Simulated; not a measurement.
Input file:

```
crystal:
  lattice:
    - [2.752326687, 1.5890565536, 4.3954003411]
    - [-2.752326687, 1.5890565536, 4.3954003411]
    - [0.0, -3.1781131072, 4.3954003411]
  atoms:
    - { symbol: Li, position: [0.5, 0.5, 0.5] }
    - { symbol: Al, position: [0.0, 0.0, 0.5] }
    - { symbol: Al, position: [0.5, 0.0, 0.0] }
    - { symbol: Al, position: [0.0, 0.5, 0.0] }
    - { symbol: Al, position: [0.0, 0.0, 0.0] }
basis:
  ecutwfc: 420
kpoints:
  mp_grid: { grid: [12, 12, 12] }
hamiltonian:
  xc: pbe
scf:
  occupations: { method: gaussian, width: 0.1 }
output:
  forces: true
  stress: true
  eigenvalues: true
  write_density: true
  write_potential: true
  elf: true
  volumetric_format: npy
relax:
  adjacent_minimum: "off"
  f_tol: 0.01
  max_steps: 80
  cell: { stress_tol: 0.05 }
```

Command:

```sh
dft run input.yaml --threads 1 --pin off --max-ram 2560MiB --backend cpu --events-out ev --progress --plain --runs-dir out
```

Below, planes, directions and counts refer to the conventional cell (a = 5.51 Å, b = 5.51 Å, c = 13.20 Å, α = 90.00°, β = 90.00°, γ = 120.00°).

The fields are those of the run's last geometry, not of the input's.

Space group R-3m; a structure generated by program, which may or may not match a known phase; computed without spin polarisation.

Computed with DFT PBE, scalar-relativistic, plane waves, PAW.

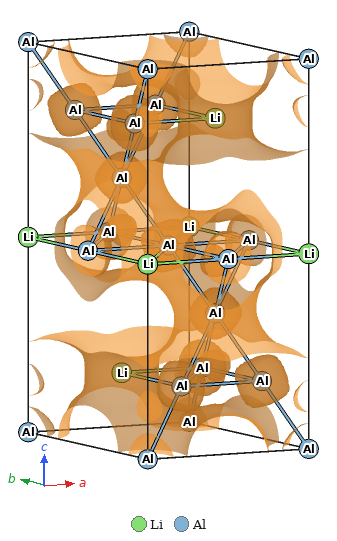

LiAl₄. Isosurface of the electron localisation function at 0.55 (orange), seen at an oblique angle. Core shells and regions of very low density are left out. Sticks mark near contacts.

In a PAW calculation such maps are meaningful between the atoms, not at the nuclei.

> Identify the bonds, lone pairs and shells in this picture.

The ELF exceeds this value in one network that runs through the whole crystal, counted in one cell of 15 atoms. Any copies at cell faces, edges or corners count once.

Values along some short contacts:
Al–Al (2.71 Å): the ELF peaks at about 0.75 between the atoms. Li–Al (2.75 Å): the ELF peaks at about 0.75 in the valence shell of Al, 1.1 Å from its nucleus, and is about 0.70 at the midpoint.

Timing: the PBE cell relaxation behind this (5 atoms in its input) took 43 s (wall time) on one thread of Intel Xeon at 2.7 GHz, with a peak memory of 0.61 GiB. The host was shared with other jobs. The program was a development build.
